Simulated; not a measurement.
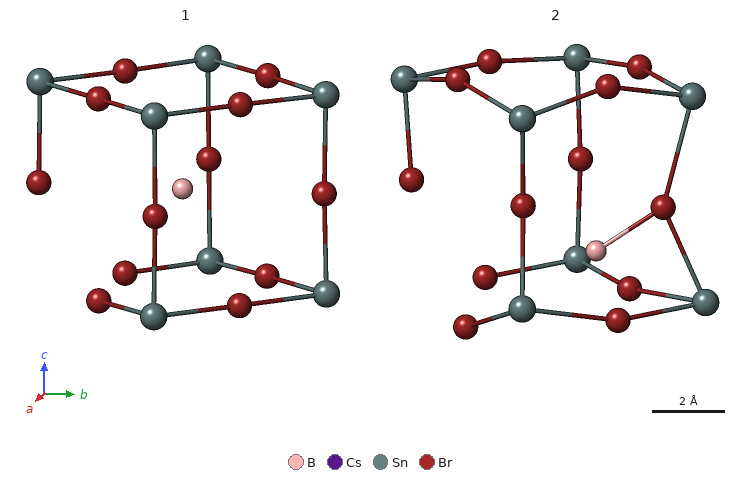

Two geometries of a defect cell of composition B₂Cs₆Sn₈Br₂₄, drawn at one scale. One is the start of a relaxation, the other its converged end. Style: ball-and-stick. Shown: the atoms within 5.0 Å of the atom that moves most (axes of the conventional cell (2 times the calculation's cell) (origin shifted)), slightly off an axis. Lengths and directions refer to the drawn axes.

Computed with DFT, PBEsol, PAW, plane waves. Settings: plane-wave cutoff 420 eV; k-point mesh 1 × 1 × 1; mesh shifted by (0.25, 0.25, 0.25); no spin polarisation; atoms relaxed in a fixed cell; force threshold 0.03 eV/Å; at most 80 steps.

### Which geometry has the lower energy?

Structure 2 is the relaxed one. The largest move is that of a B atom, 2.13 Å roughly along [0 1 −2]. Largest moves by element: B 2.13 Å, Br 1.21 Å, Cs 0.52 Å, Sn 0.35 Å. The lattice vectors keep their values. Some distances before and after: B–Br 4.026 → 2.275 Å, B–Br 4.023 → 2.474 Å, B–Br 4.020 → 2.528 Å, Br–Sn 2.822 → 3.258 Å. New near contacts form: B–Br (4.03 → 2.28 Å). Over 33 geometry steps the energy falls by 4.469 eV per cell of the calculation. The largest force component goes from 0.27 to 0.026 eV/Å. The forces were under the threshold at step 19 (counted from 0), but the run went on from there. The run took 39 s on 1 × NVIDIA GB300 Max-Q with 8 threads of Arm Neoverse-V2, peak memory 2 GiB.
